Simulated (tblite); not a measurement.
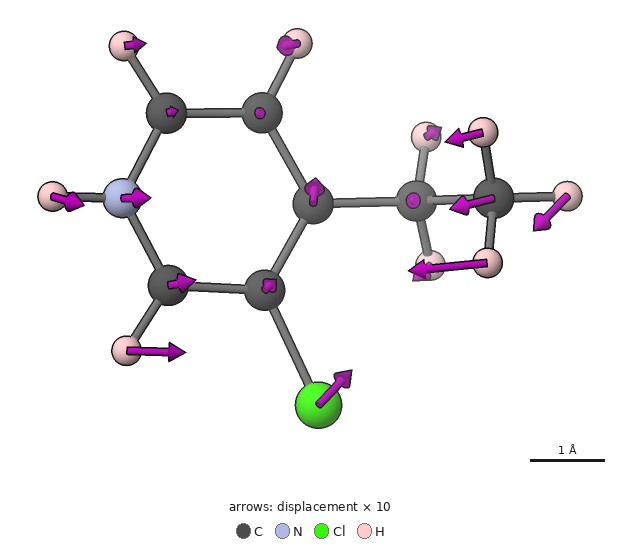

This is a relaxation of C7H9ClN (charge +1). The starting structure is drawn; purple arrows show the displacements, magnified 10 times. The two geometries are superimposed by the best rigid fit.

The picture is a ball-and-stick view, seen at a tilt.

All numbers below come from tblite, GFN2-xTB geometry optimisation, gas phase. 

Question: Describe the change and its energy.

Answer: Over 49 geometry steps the energy falls by 1.79 kcal/mol. The atom that moves furthest after the best rigid fit is an H atom (0.11 Å). Largest moves by element: H 0.11 Å, Cl 0.08 Å, C 0.07 Å, N 0.05 Å. Some distances before and after: C–C 1.421 → 1.397 Å, C–C 1.503 → 1.483 Å, C–C 1.395 → 1.377 Å, C–C 1.396 → 1.413 Å. Bond angles that change, for instance: H–C–H 106.0° → 109.2°, C–C–C 118.3° → 121.1°, C–C–C 111.8° → 109.4°.

Timing: the GFN2-xTB geometry optimisation behind this (18 atoms in its input) took 0.29 s on one thread of Intel Xeon 6975P-C, with a peak memory of 0.18 GiB. The host was shared, so the time is rough.
